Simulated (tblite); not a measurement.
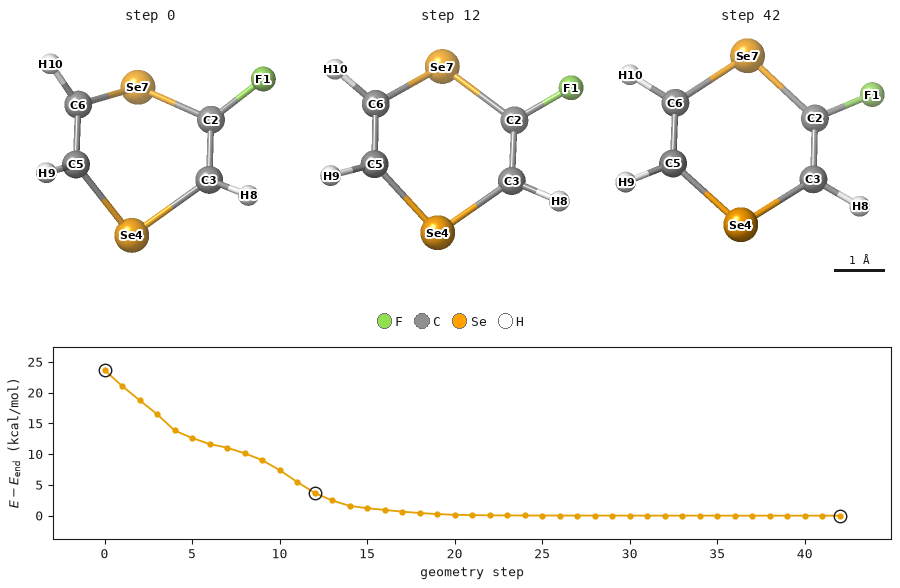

Frames of a relaxation of C₄H₃FSe₂ (charge +1, multiplicity 2), marked on the history of the run. A ball-and-stick model, seen at a tilt.

The calculation used GFN2-xTB geometry optimisation, gas phase in tblite. 

Question: Describe the path.

Answer: After 42 geometry steps the energy has fallen by 23.7 kcal/mol. The atom that moves furthest after the best rigid fit is Se7 (1.08 Å). By element the largest moves are Se 1.08 Å, F 0.70 Å, H 0.68 Å, C 0.13 Å. Among the contacts that change: Se4–Se7 3.299 → 3.736 Å, C3–Se4 1.940 → 1.856 Å, C6–Se7 1.938 → 1.872 Å, F1–C2 1.369 → 1.326 Å. Bond angles that change, for instance: C3–Se4–C5 90.0° → 101.4°, F1–C2–Se7 119.9° → 109.6°, C3–C2–Se7 121.3° → 131.5°. The run took 0.19 s on 1 thread of Arm Neoverse V2, with other jobs on the host. From step 0 to 12: Se4 moves most (0.61 Å), energy −20.0 kcal/mol. From step 12 to 42: Se7 moves most (0.51 Å), energy −3.71 kcal/mol.

| step | E − E(0), kcal/mol |
| --- | --- |
| 0 | 0.00 |
| 1 | -2.58 |
| 2 | -4.90 |
| 3 | -7.16 |
| 4 | -9.82 |
| 5 | -11.05 |
| 6 | -12.02 |
| 7 | -12.63 |
| 8 | -13.53 |
| 9 | -14.65 |
| 10 | -16.27 |
| 12 | -19.97 |
| 13 | -21.21 |
| 15 | -22.47 |
| 17 | -23.03 |
| 18 | -23.25 |
| 20 | -23.54 |
| 22 | -23.63 |
| 23 | -23.65 |
| 25 | -23.66 |
| 27 | -23.67 |
| 29 | -23.67 |
| 30 | -23.67 |
| 32 | -23.68 |
| 34 | -23.68 |
| 35 | -23.68 |
| 37 | -23.68 |
| 39 | -23.68 |
| 40 | -23.68 |
| 42 | -23.68 |
